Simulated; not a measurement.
# Magnetic state of 1 ML Cr on Ta(110), 1 substrate layers from several starts

Does 1 ML Cr on Ta(110), 1 substrate layers prefer parallel or opposed moments?

Program: an electronic-structure code. Level of theory: PBE; plane-wave spin-polarised DFT, collinear, PAW, self-consistent single point; PAW set soft_1. Results are calculated unless marked as measured.

### 1. The structure

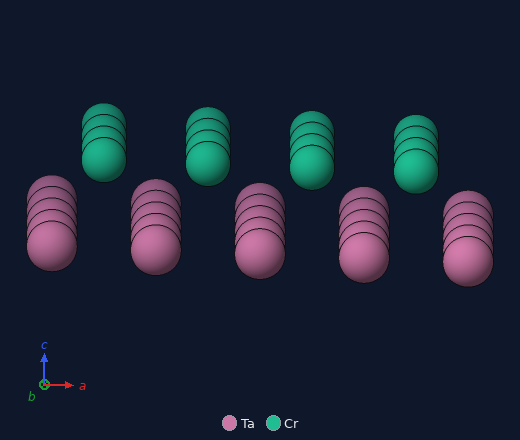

The starting structure, seen nearly edge on (tantalum pink, chromium teal). 4×4×1 cells are drawn. Some periodic images of atoms are drawn too.

The cell holds 2 atoms: 1 Ta and 1 Cr. Cell: a = 2.860 Å, b = 2.860 Å, c = 16.149 Å, α = 90.0°, β = 90.0°, γ = 109.5°. pseudomorphic film on the measured substrate lattice, hard-sphere layer spacings, unrelaxed, 14 A of vacuum. Vacuum lies along c.

### 2. Run 1 (ferro +)

The density is converged from the given moments; the state reached depends on that start.

All moments start parallel, the simplest order.

The input, input.yaml:

```yaml
crystal:
  lattice:
    - [1.65128, -2.335263, 0.0]
    - [1.65128, 2.335263, 0.0]
    - [0.0, 0.0, 16.148871]
  atoms:
    - { symbol: Ta, position: [0.0, 0.0, 0.433467] }
    - { symbol: Cr, position: [0.5, 0.5, 0.566533], spin: 2.5 }
magnetization:
  spin_polarized: true
kpoints:
  mp_grid: { grid: [12, 12, 1] }
hamiltonian:
  xc: pbe
  pseudopotentials: { kind: paw, paw: { folder: soft_1 } }
scf:
  occupations: { method: fermi_dirac, width: 0.1 }
  lower_state_search: "off"
checkpoint:
  write: ground.run
  compress: false
  write_wavefunctions: false
  write_every: 100000
```

Command:

```sh
$ dft run input.yaml --threads 4 --pin off --max-ram 8192MiB --backend cpu --events-out ev --progress --plain --runs-dir out
```

Numbers of over 12 decimals in the logs are rounded to 6 here.

Log:

```text
Engine: dft, aarch64-unknown-linux-gnu
Pseudopotentials: kind: paw
Pseudopotential: Ta, paw, valence charge 13, recommended cutoff 420 eV (normal), soft_1/Ta.paw
Pseudopotential: Cr, paw, valence charge 14, recommended cutoff 420 eV (normal), soft_1/Cr.paw
Functional definition: PBE
  parameter kappa = 0.804
  parameter beta = 0.066725
  exchange = pbe_x(kappa = kappa, mu = beta*pi^2/3)
  correlation = pbe_c(beta = beta)
Crystal: 2 atoms, lattice volume = 124.546 Å³
Basis set: ecut = 420 eV, 2459 PW (Γ)
Bands: 19, of which v1, the nominal top of the filled ones, is band 14 counted from 1 (13 counted from 0)
Symmetry: 4 space group operations
Space group: Cmm2 (ITA 35), of the structure as read, at distance tolerance 5.0e-5 Å
Magnetic group: BNS 35.165 (UNI 263), of the structure as read, at distance tolerance 5.0e-5 Å
k-points: 43 of 144
Non-local potential: Ta, projectors of the file, l = 0: 3, l = 1: 2, l = 2: 2, l = 3: 1
Non-local potential: Cr, projectors of the file, l = 0: 3, l = 1: 2, l = 2: 3, l = 3: 1
PAW form: soft (Blöchl's): semilocal exchange-correlation on the pseudo side does not see the compensation charge
PAW one-centre angular grid: Ta, 590 points (default); XC on 64 Gauss nodes
PAW one-centre angular grid: Cr, 590 points (default); XC on 64 Gauss nodes
Initial density: superposition of atomic densities (neutral atoms: chi_scale 0, normalization atom)
Starting moments: Σ|m| = 2.5 μB on 1 of 2 sites
Initial wavefunctions: pseudopotential atomic-orbital guess
Functional: x = pbe(κ = 0.804, μ = 0.219515), c = pbe(β = 0.066725)
SCF iter   1: F=—  HF=-13311.837298 eV  |F-HF|=—  |Δ(HF+E_count)|=         —  Δρ=1.11e-1 (↑1.11e-1 ↓3.60e-2)  dr2=7.37e1  dr2_m=2.14e0  M=1.442 μB ∫|m|=1.724 μB  β_m=0.30  ethr=3.10e-3  ⟨swp⟩=6.9  Hψ=8357  notcnv=0
preconditioner: auto → LDOS  [metal: Δε(μ)=0.011 eV  Ē_g=4.492 eV  σ=0.100 eV  W_gap=0.03  n_scr=10 (ndim 8)  ℏωp=11.0 eV  f_vac=0.590  D(μ)=2.30/eV (n_scr^D=8)]
spin=Collinear: LDOS preconditioning applied to the charge; magnetization (m = ρ↑ − ρ↓) channel mixes plain (no charge-response kernel on spin).
SCF iter   2: F=—  HF=-13308.628927 eV  |F-HF|=—  |Δ(HF+E_count)|=    3.21e0  Δρ=4.66e-2 (↑4.66e-2 ↓2.35e-2)  dr2=2.16e1  dr2_m=3.05e-1  M=1.843 μB ∫|m|=2.185 μB  β_m=0.30  ethr=3.10e-3  ⟨swp⟩=2.6  Hψ=4000  notcnv=0
SCF iter   3: F=—  HF=-13307.863906 eV  |F-HF|=—  |Δ(HF+E_count)|=   7.65e-1  Δρ=2.75e-2 (↑2.75e-2 ↓1.33e-2)  dr2=3.09e0  dr2_m=1.06e-1  M=2.274 μB ∫|m|=2.755 μB  β_m=1.00  ethr=3.10e-3  ⟨swp⟩=2.7  Hψ=3674  notcnv=0
SCF iter   4: F=—  HF=-13307.910728 eV  |F-HF|=—  |Δ(HF+E_count)|=   4.68e-2  Δρ=1.24e-2 (↑1.24e-2 ↓9.26e-3)  dr2=1.97e0  dr2_m=1.04e-2  M=2.264 μB ∫|m|=2.806 μB  β_m=1.00  ethr=3.10e-3  ⟨swp⟩=2.0  Hψ=3095  notcnv=0
SCF iter   5: F=—  HF=-13307.887572 eV  |F-HF|=—  |Δ(HF+E_count)|=   2.32e-2  Δρ=6.40e-3 (↑6.40e-3 ↓5.39e-3)  dr2=2.43e-2  dr2_m=3.57e-2  M=2.435 μB ∫|m|=3.026 μB  β_m=1.00  ethr=3.10e-3  ⟨swp⟩=2.0  Hψ=2003  notcnv=0
SCF iter   6: F=—  HF=-13307.898910 eV  |F-HF|=—  |Δ(HF+E_count)|=   1.13e-2  Δρ=6.48e-3 (↑6.48e-3 ↓2.47e-3)  dr2=4.06e-2  dr2_m=2.16e-2  M=2.576 μB ∫|m|=3.208 μB  β_m=1.00  ethr=9.01e-5  ⟨swp⟩=2.0  Hψ=3012  notcnv=0
SCF iter   7: F=—  HF=-13307.905890 eV  |F-HF|=—  |Δ(HF+E_count)|=   6.98e-3  Δρ=3.09e-3 (↑3.09e-3 ↓2.00e-3)  dr2=4.66e-3  dr2_m=6.73e-3  M=2.666 μB ∫|m|=3.317 μB  β_m=0.30  ethr=9.01e-5  ⟨swp⟩=1.7  Hψ=2082  notcnv=0
Mixer restart at iter 7: flushing history
spin-set hold released at iteration 7 (site moments contracting): the magnetisation degrees of freedom join the quasi-Newton model from the next iteration; the mixer history was flushed
SCF iter   8: F=—  HF=-13307.923156 eV  |F-HF|=—  |Δ(HF+E_count)|=   1.73e-2  Δρ=3.99e-3 (↑3.99e-3 ↓2.34e-3)  dr2=6.73e-3  dr2_m=1.09e-2  M=2.711 μB ∫|m|=3.373 μB  β_m=0.65  ethr=1.73e-5  ⟨swp⟩=1.3  Hψ=1711  notcnv=0
SCF iter   9: F=—  HF=-13307.947832 eV  |F-HF|=—  |Δ(HF+E_count)|=   2.47e-2  Δρ=4.02e-3 (↑4.02e-3 ↓2.55e-3)  dr2=5.88e-3  dr2_m=1.20e-2  M=2.839 μB ∫|m|=3.534 μB  β_m=0.77  ethr=1.73e-5  ⟨swp⟩=2.1  Hψ=2902  notcnv=0
SCF iter  10: F=—  HF=-13307.956961 eV  |F-HF|=—  |Δ(HF+E_count)|=   9.13e-3  Δρ=2.68e-3 (↑2.68e-3 ↓8.25e-4)  dr2=6.15e-3  dr2_m=3.24e-3  M=2.966 μB ∫|m|=3.709 μB  β_m=0.81  ethr=1.73e-5  ⟨swp⟩=2.0  Hψ=2202  notcnv=0
SCF iter  11: F=—  HF=-13307.957862 eV  |F-HF|=—  |Δ(HF+E_count)|=   9.01e-4  Δρ=1.74e-4 (↑1.60e-4 ↓1.74e-4)  dr2=1.20e-4  dr2_m=2.45e-5  M=3.015 μB ∫|m|=3.786 μB  β_m=0.88  ethr=1.73e-5  ⟨swp⟩=2.0  Hψ=2764  notcnv=0
SCF iter  12: F=—  HF=-13307.957926 eV  |F-HF|=—  |Δ(HF+E_count)|=   6.37e-5  Δρ=2.36e-4 (↑2.36e-4 ↓8.68e-5)  dr2=6.74e-5  dr2_m=2.33e-5  M=3.015 μB ∫|m|=3.789 μB  β_m=0.83  ethr=4.45e-7  ⟨swp⟩=3.0  Hψ=3163  notcnv=0
SCF iter  13: F=—  HF=-13307.957931 eV  |F-HF|=—  |Δ(HF+E_count)|=   5.05e-6  Δρ=6.54e-5 (↑6.54e-5 ↓4.16e-5)  dr2=4.05e-6  dr2_m=2.52e-6  M=3.017 μB ∫|m|=3.795 μB  β_m=0.80  ethr=2.50e-7  ⟨swp⟩=2.1  Hψ=2181  notcnv=0
SCF iter  14: F=—  HF=-13307.957936 eV  |F-HF|=—  |Δ(HF+E_count)|=   5.06e-6  Δρ=2.34e-5 (↑2.34e-5 ↓1.61e-5)  dr2=7.97e-7  dr2_m=3.11e-7  M=3.018 μB ∫|m|=3.799 μB  β_m=0.90  ethr=1.50e-8  ⟨swp⟩=2.1  Hψ=2890  notcnv=0
SCF iter  15: F=—  HF=-13307.957937 eV  |F-HF|=—  |Δ(HF+E_count)|=   9.28e-7  Δρ=9.07e-6 (↑9.07e-6 ↓6.98e-6)  dr2=1.80e-7  dr2_m=4.62e-8  M=3.017 μB ∫|m|=3.800 μB  β_m=0.82  ethr=2.95e-9  ⟨swp⟩=2.6  Hψ=2680  notcnv=0
SCF iter  16: F=-13307.957937 eV  HF=-13307.957937 eV  |F-HF|=2.60e-8  |Δ(HF+E_count)|=   9.41e-8  Δρ=3.45e-6 (↑3.23e-6 ↓3.45e-6)  dr2=4.57e-8  dr2_m=1.08e-8  M=3.017 μB ∫|m|=3.801 μB  ethr=3.70e-10  ⟨swp⟩=2.6  Hψ=3308  notcnv=0
SCF 1 converged in 16 iterations: F = -13307.957937 eV  dr2 = 4.57e-8
  greatest PAW one-centre occupation: 1.000 electrons in one spin orbital (limit 2), on the Cr atom at site 1 (counted from 0), in its partial waves of l = 0
SCF converged after 16 iterations
Magnetization: 3.0170 μB (15.0085 up, 11.9915 down)
Absolute magnetization: 3.8013 μB (∫|ρ↑−ρ↓|, with the PAW one-centre terms)
Spin contamination: 0.3509 ħ² per cell (⟨S²⟩ above its minimum at these occupations)
Per-site moments (μB) at R_I (Å): [(-0.217041, 1.117894), (2.932842, 1.117894)]
Free energy (F): -13307.957937 eV
Harris-Foulkes:  -13307.957937 eV  (|F-HF|=2.60e-8)
Internal energy: -13307.850832 eV  (E = F + TS)
E sigma→0 (E₀):  -13307.904384 eV
Entropy (-TS):   -0.107105 eV (-53.553 meV/atom)
Fermi energy:    1.672448 eV
--- Per-component energies (eV) ---
  E_band       = -713.041753
  E_kinetic    = 688.450758
  E_local      = -15080.021625  (includes V_loc(G=0)·N_el)
  E_nonlocal   = 37.333581
  E_hartree    = 7197.414084
  E_xc         = -431.711501
  E_vxc        = -373.773110  (∫ρ·V_xc dr)
  E_paw        = -9527.711682  (= ΣΔE_a)
  E_vpaw       = -379.852599  (= ΣTr[D̂ρ^β])
  E_aug_tail   = 0.000939  (compensation charges beyond the density's cutoff)
  E_ewald      = 3808.394615
  E_smearing   = -0.107105  (= −TS)
  E_closure    = -0.000000  (closes the sum)
  Σ components = -13307.957937   (vs F -13307.957937, Δ=0.00e0)
```

Elapsed: 8.3 s, on 4 threads of Arm Neoverse V1, shared host; peak memory 0.45 GiB.

Reading the cycles: dr2 is the Hartree energy of the density residual (eV), the measure of convergence; HF is the Harris–Foulkes estimate of the energy, which meets the free energy F at convergence.

Site moment by atom:

| atom | site moment (μB) |
| --- | --- |
| Ta1 | -0.22 |
| Cr2 | 2.93 |

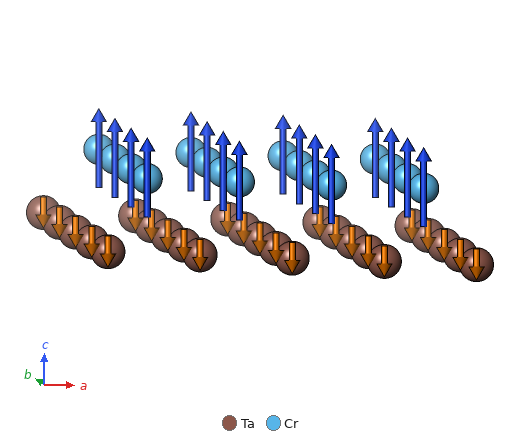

Site moment as arrows, the longest 2.93 μB. Up and down stand for the sign. Arrows give size and sign along the axis of quantisation, drawn up and down the page. Each arrow also spans its atom, so small moments look longer than they are. The two directions have two colours. 4×4×1 cells are drawn. Some periodic images of atoms are drawn too.

The run ends ferromagnetic, with moments up to 2.93 μB.

### 3. Start 2: antiferro q=(1/2,1/2,0) +−

Wavevectors q are in fractions of the reciprocal vectors of the first cell as typed.

Now an order with opposed moments, at the same cutoff and smearing.

The cell is doubled to 4 atoms to hold this order.

input.yaml, the sections that differ from step 2:

```yaml
crystal:
  lattice:
    - [3.30256, -4.670526, 0.0]
    - [3.30256, 0.0, 0.0]
    - [0.0, 0.0, 16.148871]
  atoms:
    - { symbol: Ta, position: [0.0, 0.0, 0.433467] }
    - { symbol: Ta, position: [0.5, 0.0, 0.433467] }
    - { symbol: Cr, position: [0.0, 0.5, 0.566533], spin: 2.5 }
    - { symbol: Cr, position: [0.5, 0.5, 0.566533], spin: -2.5 }
kpoints:
  mp_grid: { grid: [6, 12, 1] }
# magnetization, hamiltonian, scf, checkpoint: as in step 2
```

Log:

```text
[...]
Crystal: 4 atoms, lattice volume = 249.091 Å³
Basis set: ecut = 420 eV, 4913 PW (Γ)
Bands: 36, of which v1, the nominal top of the filled ones, is band 27 counted from 1 (26 counted from 0)
Symmetry: 4 space group operations
[...]
k-points: 25 of 72
[...]
Starting moments: Σ|m| = 5 μB on 2 of 4 sites
Starting magnetic order: antiferromagnet; a translation exchanges its spin sublattices: spin-degenerate at every k-point
[...]
SCF iter   1: F=—  HF=-26623.618495 eV  |F-HF|=—  |Δ(HF+E_count)|=         —  Δρ=7.99e-2 (↑7.99e-2 ↓7.99e-2)  dr2=1.38e2  dr2_m=4.03e0  M=0.000 μB ∫|m|=3.016 μB  β_m=0.30  ethr=3.10e-3  ⟨swp⟩=7.9  Hψ=4060  notcnv=0
[...]
SCF iter  14: F=-26616.460874 eV  HF=-26616.460874 eV  |F-HF|=1.31e-8  |Δ(HF+E_count)|=   1.65e-6  Δρ=4.15e-6 (↑4.15e-6 ↓4.15e-6)  dr2=5.58e-8  dr2_m=2.65e-8  M=0.000 μB ∫|m|=7.002 μB  ethr=1.85e-10  ⟨swp⟩=3.1  Hψ=1965  notcnv=0
SCF 1 converged in 14 iterations: F = -26616.460874 eV  dr2 = 5.58e-8
[...]
SCF converged after 14 iterations
Magnetization: 0.0000 μB (27.0000 up, 27.0000 down)
Absolute magnetization: 7.0037 μB (∫|ρ↑−ρ↓|, with the PAW one-centre terms)
[...]
Per-site moments (μB) at R_I (Å): [(-0.173235, 1.117894), (0.173235, 1.117894), (2.936402, 1.117894), (-2.936402, 1.117894)]
Free energy (F): -26616.460874 eV
[...]
Internal energy: -26616.281820 eV  (E = F + TS)
E sigma→0 (E₀):  -26616.371347 eV
Entropy (-TS):   -0.179054 eV (-44.764 meV/atom)
Fermi energy:    1.399332 eV
[...]
```

Wall time 7.8 s (4 threads); peak memory 0.65 GiB; 28 s of CPU time.

Site moment by atom:

| atom | site moment (μB) |
| --- | --- |
| Ta1 | -0.17 |
| Ta2 | 0.17 |
| Cr3 | 2.94 |
| Cr4 | -2.94 |

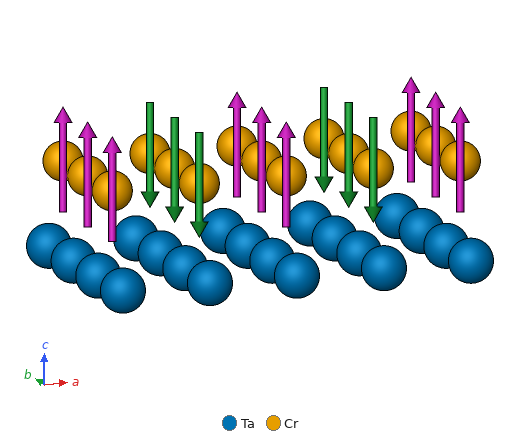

Site moment as arrows, the longest 2.94 μB. Up and down stand for the sign. Arrows give size and sign along the axis of quantisation, drawn up and down the page. The two directions have two colours. 2×3×1 cells are drawn. Some periodic images of atoms are drawn too.

The run ends antiferromagnetic, with moments up to 2.94 μB, 136 meV an atom below the first run in free energy.

### 4. Order 3, typed as antiferro q=(0,1/2,0) +−

A self-consistent run from these starting moments shows which magnetic state they lead to.

The cell is doubled to 4 atoms to hold this order.

This run holds the same structure in another cell (a 5.720 → 2.860 Å, b 3.303 → 5.720 Å, γ 54.7 → 109.5°).

input.yaml, the sections that differ from step 3:

```yaml
crystal:
  lattice:
    - [1.65128, -2.335263, 0.0]
    - [3.30256, 4.670526, 0.0]
    - [0.0, 0.0, 16.148871]
  atoms:
    - { symbol: Ta, position: [0.0, 0.0, 0.433467] }
    - { symbol: Ta, position: [0.0, 0.5, 0.433467] }
    - { symbol: Cr, position: [0.5, 0.25, 0.566533], spin: 2.5 }
    - { symbol: Cr, position: [0.5, 0.75, 0.566533], spin: -2.5 }
kpoints:
  mp_grid: { grid: [12, 6, 1] }
# magnetization, hamiltonian, scf, checkpoint: as in step 3
```

Log:

```text
[...]
Crystal: 4 atoms, lattice volume = 249.091 Å³
Basis set: ecut = 420 eV, 4861 PW (Γ)
Bands: 36, of which v1, the nominal top of the filled ones, is band 27 counted from 1 (26 counted from 0)
Symmetry: 2 space group operations
[...]
k-points: 38 of 72
[...]
Starting moments: Σ|m| = 5 μB on 2 of 4 sites
[...]
Absolute magnetization: 7.2356 μB (∫|ρ↑−ρ↓|, with the PAW one-centre terms)
[...]
Per-site moments (μB) at R_I (Å): [(-7.862210108995659e-17, 1.117894), (-6.209937349500178e-17, 1.117894), (2.982950, 1.117894), (-2.982950, 1.117894)]
Free energy (F): -26616.214670 eV
[...]
Internal energy: -26616.029911 eV  (E = F + TS)
E sigma→0 (E₀):  -26616.122291 eV
Entropy (-TS):   -0.184759 eV (-46.190 meV/atom)
Fermi energy:    1.483875 eV
[...]
[key lines of the parts left out:]
SCF converged after 15 iterations
Magnetization: 0.0000 μB (27.0000 up, 27.0000 down)
```

The job ended after 11 s (4 threads; peak memory 0.74 GiB).

Site moment by atom:

| atom | site moment (μB) |
| --- | --- |
| Ta1 | 0.00 |
| Ta2 | 0.00 |
| Cr3 | 2.98 |
| Cr4 | -2.98 |

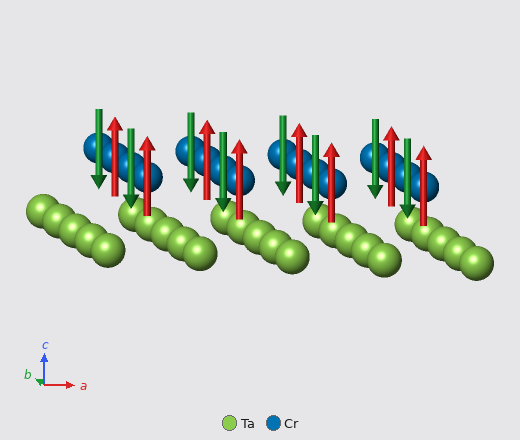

Site moment as arrows, the longest 2.98 μB. Up and down stand for the sign. Arrows give size and sign along the axis of quantisation, drawn up and down the page. The two directions have two colours. 4×2×1 cells are drawn. Some periodic images of atoms are drawn too.

The run ends antiferromagnetic, with moments up to 2.98 μB, 74.7 meV an atom below the first run in free energy.

### 5. The states side by side

Lowest of the starts tried; no proof of the ground state. Ranking, by row:

| typed order | final state | order kept | energy over the lowest (meV an atom) | energy (meV a magnetic atom) | largest moment (μB) | net moment (μB a cell) | atoms |
| --- | --- | --- | --- | --- | --- | --- | --- |
| antiferro q=(1/2,1/2,0) +- | antiferromagnetic | yes | 0 | 0 | 2.936 | 0 | 4 |
| antiferro q=(0,1/2,0) +- | antiferromagnetic | yes | 61.55 | 123.1 | 2.983 | 0 | 4 |
| ferro + | ferromagnetic | yes | 136.2 | 272.5 | 2.933 | 3.017 | 2 |

### 6. Against a Heisenberg model

Couplings from a run on the lowest state (constrained moments), the nearest shells, then any above a tenth of the largest J:

| pair | distance (Å) | mean J (meV) | range within the shell (meV) |
| --- | --- | --- | --- |
| Cr–Cr | 2.86 | -28.9 | 0 |
| Cr–Cr | 3.30 | -8.42 | 0 |
| Cr–Cr | 4.67 | -12.8 | 0 |
| Cr–Cr | 5.48 | -4.55 | 0 |
| Cr–Cr | 5.72 | 3.11 | 0 |

With E = −Σ J e·e over ordered pairs, summed pair by pair out to 6.61 Å, the orders cost (meV a magnetic atom):

| typed order | self-consistent | from the couplings |
| --- | --- | --- |
| antiferro q=(1/2,1/2,0) +- | 0.0 | 0.0 |
| antiferro q=(0,1/2,0) +- | 123.1 | 49.0 |
| ferro + | 272.5 | 268.0 |

### 7. Results

```json
{"lowest state found": "antiferromagnetic (typed antiferro q=(1/2,1/2,0) +−)", "largest site moment in that state": "2.94 μB", "net moment a cell in that state": "0 μB", "next state": "antiferromagnetic, 123 meV a magnetic atom higher"}
```

Of the runs that finished, the antiferromagnetic state from the start «antiferro q=(1/2,1/2,0) +−» lies lowest, with moments up to 2.94 μB, 123 meV a magnetic atom below the next, another antiferromagnetic state. The moments on Cr change by no more than 2 % between the orders, so they keep their size. The couplings rank the orders as the self-consistent runs do; the largest miss is 74.1 meV, on an order at 123 meV.

**Limits.** Only free energies at a smearing of 0.1 eV are compared; with states at the Fermi level the differences shift at zero width. Only 3 distinct collinear end states were compared; further patterns, canted and longer-period orders are not in the ranking. The program's own search for lower states was off in the run that this rests on.

[Logs and program files are shortened in this print: banners, set-up blocks, solver, clock and traceback lines can be left out without a mark of their own.]

[Logs are printed without paths, hosts, clocks, repeated set-up lines and the standing remarks that a program may print on its own settings, such as how far it seeks lower states.]

[Hosts, paths, dates, database ids (printed as entryN), source tags and the programs' standing remarks are cut or masked in the printed files.]

[Where a cell is said to come from a database of computed structures, the database is the Materials Project.]
